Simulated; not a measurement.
C3H6ClGa

Input

```
crystal:
  periodic: [false, false, false]
  atoms:
    - symbol: C
      position_ang: [-1.041900, 0.639160, -0.814701]
    - symbol: C
      position_ang: [-0.006751, -0.229958, -0.161802]
    - symbol: C
      position_ang: [0.472397, -1.353298, -0.731908]
    - symbol: Cl
      position_ang: [-0.040655, 2.043187, 2.468852]
    - symbol: Ga
      position_ang: [0.725627, 0.220899, 1.583694]
    - symbol: H
      position_ang: [-0.675312, 1.671940, -0.938618]
    - symbol: H
      position_ang: [-1.946296, 0.718286, -0.188062]
    - symbol: H
      position_ang: [-1.337874, 0.253022, -1.804222]
    - symbol: H
      position_ang: [0.127555, -1.692761, -1.720100]
    - symbol: H
      position_ang: [1.227110, -1.982742, -0.244831]
    - symbol: H
      position_ang: [1.785736, -0.553927, 2.415149]
basis:
  gaussian: {orbitals: def2-SVPD}
hamiltonian: {xc: {name: PBE0}}
output: {forces: true, orbitals: {seedname: orbitals}}
```

Command:

```sh
dft run input.yaml --threads 2 --pin off --max-ram 4350MiB --events-out events.jsonl --progress --plain --runs-dir runs
```

Geometry: r2SCAN-D4/def2-SVP.

The calculation used an electronic-structure code, isolated molecule in a Gaussian basis; Kohn-Sham density functional theory, functional PBE0.

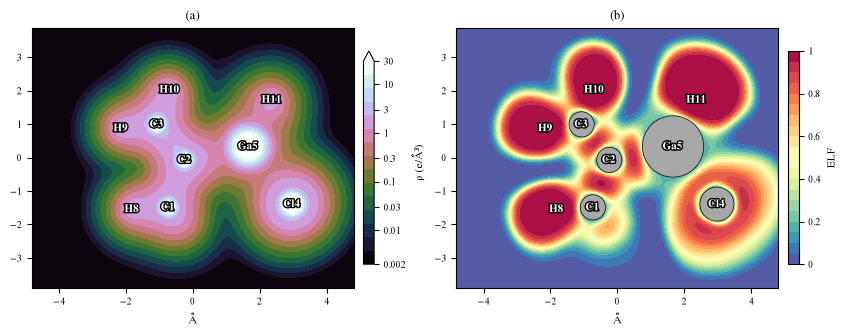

Figure 1. (a) total electron density; (b) ELF on the plane of atoms C1, C2 and Ga5. Grey discs cover the atomic cores in the ELF map.

Question: Describe what can be read from this map.

Answer:
- The section cuts through C, Cl, Ga and H sites.
- C–C (1.35 Å): ρ at the midpoint is about 2.2 e/Å³; the ELF peaks at about 0.95 between the atoms; a covalent bond.
- C–Ga (1.95 Å): ρ is about 0.82 e/Å³ halfway; the ELF peaks at about 0.95 in the valence shell of C, 0.7 Å from its nucleus, and is about 0.55 at the midpoint.
- Ga–Cl (2.17 Å): ρ is about 0.66 e/Å³ halfway; the ELF peaks at about 0.85 in the valence shell of Cl, 0.8 Å from its nucleus, and is about 0.55 at the midpoint.
- C–H (1.10 Å): the density is about 1.9 e/Å³ at the midpoint; the ELF climbs to about 1 towards the hydrogen, as it does in any bond to H: a covalent bond by its length.
- C–C (1.50 Å): ρ is about 1.7 e/Å³ halfway; the ELF peaks at about 0.95 between the atoms: a shared electron pair.
- The ELF also peaks beside Cl4, away from the bonds: lone-pair regions.

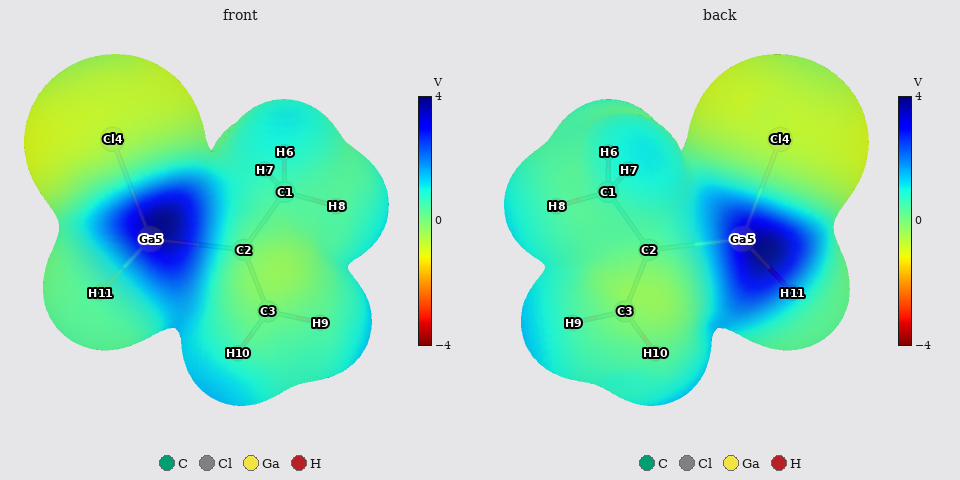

Figure 2. The molecular electrostatic potential painted on the density surface at 0.004 e/bohr³, seen from the front and from behind; red is negative and blue positive.

Question: Describe the electrostatic potential map.

Answer: The most negative region (about −0.9 V) lies over Cl4, the most positive (about +3.9 V) over Ga5.

Question: What dipole moment does the calculation give?

Answer: Its dipole moment is 2.60 D.

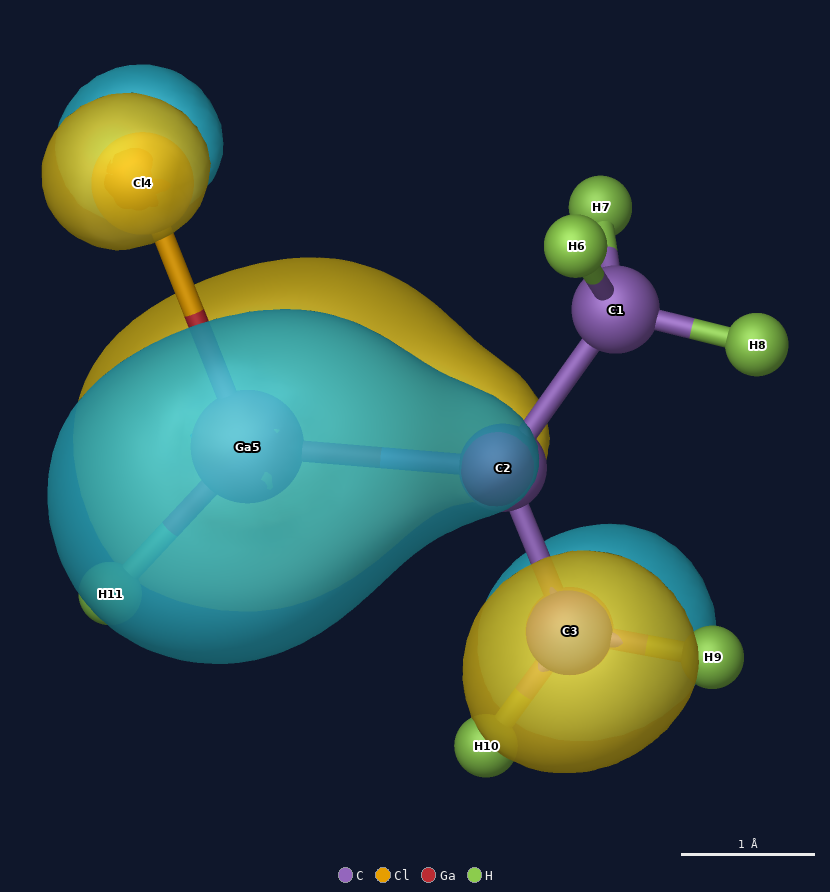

Figure 3. The LUMO at ±0.1 Å⁻³ᐟ² (yellow and cyan are the two phases), seen at a tilt.

Question: Where does this orbital lie, and at what energy?

Answer: By Hirshfeld shares it lies mainly on Ga5 (about 55 %), C3 (about 15 %), C2 (about 10 %) and Cl4 (about 5 %). Its energy is −1.74 eV.

The run behind this (11 atoms in its input) took 5.4 s of wall time on 2 threads of Intel Xeon Platinum 8488C (Sapphire Rapids). The host was shared with other jobs. The program was a development build.
